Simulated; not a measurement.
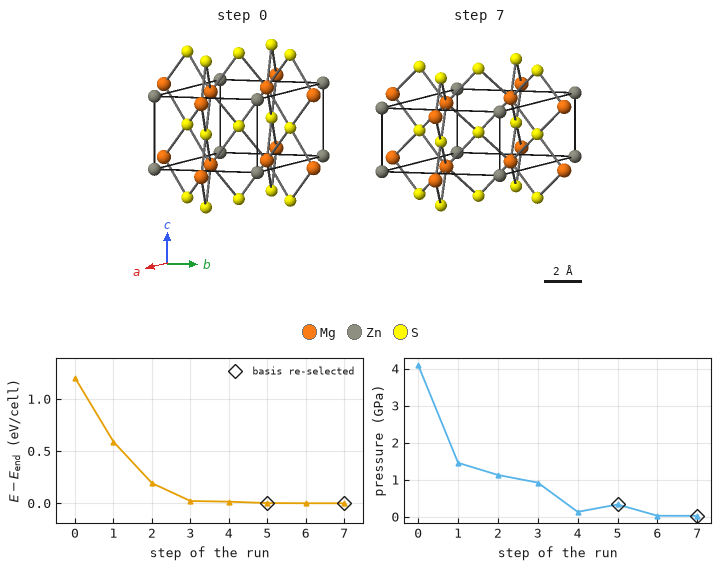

First and last geometry of a relaxation of crystalline Mg2ZnS3 (a generated structure, set up in P6/mmm) (coarse preliminary run), with the history of the run. A ball-and-stick model of the cell of the calculation, seen from a free direction.

Level of theory: DFT PBE, scalar-relativistic, plane waves, PAW. Set-up: plane-wave cutoff 420 eV; k-point mesh 6 × 6 × 4; occupations gaussian; smearing width 0.1 eV; no spin polarisation; cell and atoms relaxed; force threshold 0.04 eV/Å; at most 70 steps.

**Read the history and describe the run.**

It converged. The energy falls by 1.203 eV per cell of the calculation in 5 accepted moves (7 points after the start). All forces vanish by symmetry, so only the cell relaxes. The pressure goes from 4.09 to 0.03 GPa. At 2 points the geometry stayed and the basis and grid were re-selected for the new cell (energy shift of 13.7 meV per cell of the calculation at most each time). No atom moves by more than 0.005 Å relative to the cell. The volume changes by +14.3 %, with a = b 5.675 → 6.499 Å (+14.5 %), c 4.059 → 3.537 Å (−12.9 %). Near-neighbour distances that change, for instance: S–S 2.838 → 3.250 Å, Mg–S 2.608 → 2.578 Å. Bond angles that change, for instance: Mg–S–Mg 102.2° → 86.6°, Mg–S–Mg 77.8° → 93.4°, S–Mg–S 102.2° → 86.6°. The space group stays P6/mmm (No. 191).

Limits of the set-up: the k-point mesh may be coarse for a cell with partly filled bands.

Cost: the PBE cell relaxation behind this (6 atoms in its input) took 21 s on one thread of Intel Xeon 6975P-C (Granite Rapids), with a peak memory of 0.46 GiB. Command: `dft run input.yaml --threads 1 --pin off --max-ram 2560MiB --backend cpu --events-out ev --progress --plain --runs-dir out`. The host was shared with other jobs. The program was a development build.
